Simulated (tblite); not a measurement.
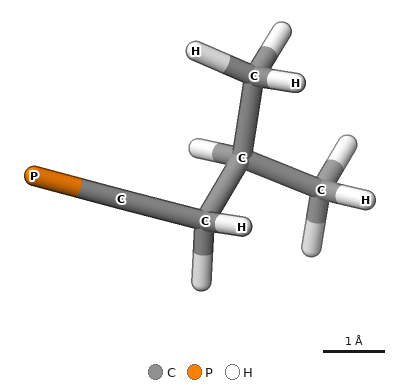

C5H9P, before the relaxation. Style: stick. Shown at a tilt.

These are results of GFN2-xTB geometry optimisation, gas phase (tblite 0.8.0), not measurements.

```xyz
15

C     0.0150    1.4627   -0.0656
C    -0.3216    0.0052    0.2577
C    -1.5672   -0.4453   -0.4836
C     0.8616   -0.9231   -0.0847
C     2.0189   -0.6785    0.7991
P     3.2301   -0.4097    1.7005
H    -0.8583    2.1184    0.1832
H     0.2443    1.5856   -1.1412
H     0.8820    1.8132    0.5296
H    -0.5353   -0.0753    1.3618
H    -1.8452   -1.4866   -0.2137
H    -2.4378    0.2089   -0.2181
H    -1.4192   -0.3890   -1.5753
H     0.5643   -1.9911    0.0627
H     1.1641   -0.7873   -1.1342
```

Q: What does the optimiser find from here?

A: Over 41 geometry steps the energy falls by 11.6 kJ/mol. The largest moves after the best rigid fit, 0.085 Å, are those of P6 and H7. By element the largest moves are H 0.085 Å, P 0.084 Å, C 0.046 Å. Near-neighbour distances that change, for instance: C4–C5 1.477 → 1.441 Å, C1–H7 1.120 → 1.088 Å, C2–H10 1.127 → 1.096 Å, C4–H14 1.118 → 1.096 Å. Bond angles that change, for instance: C5–C4–H14 106.7° → 108.9°.

History of the run:

```csv
step,"E − E(0), kJ/mol"
0,0.00
1,-4.26
2,-9.86
3,-10.63
4,-11.03
5,-11.10
6,-11.17
7,-11.24
8,-11.31
9,-11.34
10,-11.35
12,-11.40
13,-11.43
15,-11.46
17,-11.49
18,-11.50
20,-11.51
21,-11.51
23,-11.53
25,-11.57
26,-11.58
28,-11.60
30,-11.61
31,-11.61
33,-11.62
34,-11.62
36,-11.63
38,-11.63
39,-11.63
41,-11.64
```

The structure at the end:

```xyz
15

C     0.0208    1.4464   -0.0478
C    -0.3306   -0.0029    0.2739
C    -1.5729   -0.4424   -0.4949
C     0.8545   -0.9270   -0.0655
C     2.0006   -0.6540    0.7649
P     3.2014   -0.3308    1.6936
H    -0.7932    2.1092    0.2366
H     0.2044    1.5655   -1.1143
H     0.9161    1.7485    0.4917
H    -0.5293   -0.0867    1.3487
H    -1.8449   -1.4657   -0.2440
H    -2.4141    0.2027   -0.2521
H    -1.3977   -0.3860   -1.5677
H     0.5547   -1.9721    0.0748
H     1.1260   -0.7965   -1.1195
```

The end point in the same view:

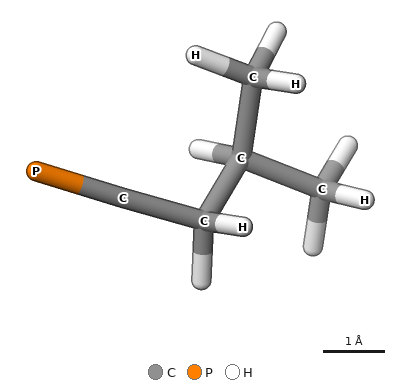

Timing: the GFN2-xTB geometry optimisation behind this (15 atoms in its input) took 0.16 s (wall time) on one thread of Arm Neoverse V2, with a peak memory of 0.18 GiB. The host was shared with other jobs, which can slow a run.
